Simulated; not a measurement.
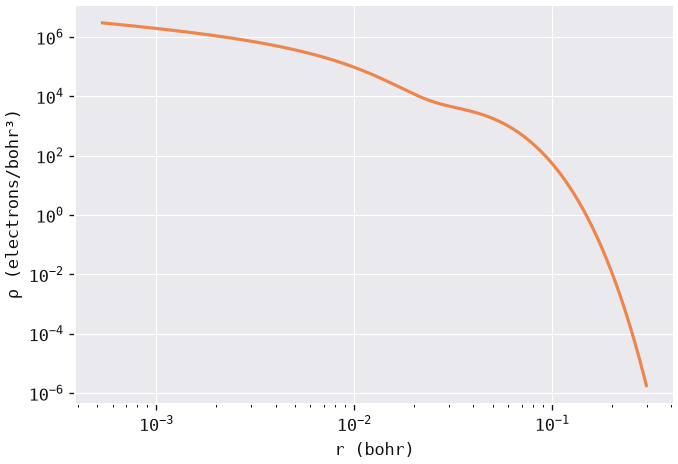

Pu⁸⁹⁺ (Z = 94, 5 electrons) in the configuration [He] 2s2 2p1 (high spin). Method: scalar-relativistic Kohn-Sham, PBEsol, spin-polarised, spherical densities, point nucleus; computed with the in-house radial solver.

The plot shows the electron density ρ(r) on a logarithmic scale.

### What does the plot show?

The density falls from 3.0×10⁶ electrons/bohr³ at the inner end (r = 0.00053 bohr) to 0.001 at r = 0.228 bohr, a common measure of the size of an atom or ion. The steps in the slope mark the shells; the radial density has its minima at 0.026 bohr.

Run time: the run behind this took 0.08 s of wall time on one thread (processor not recorded).
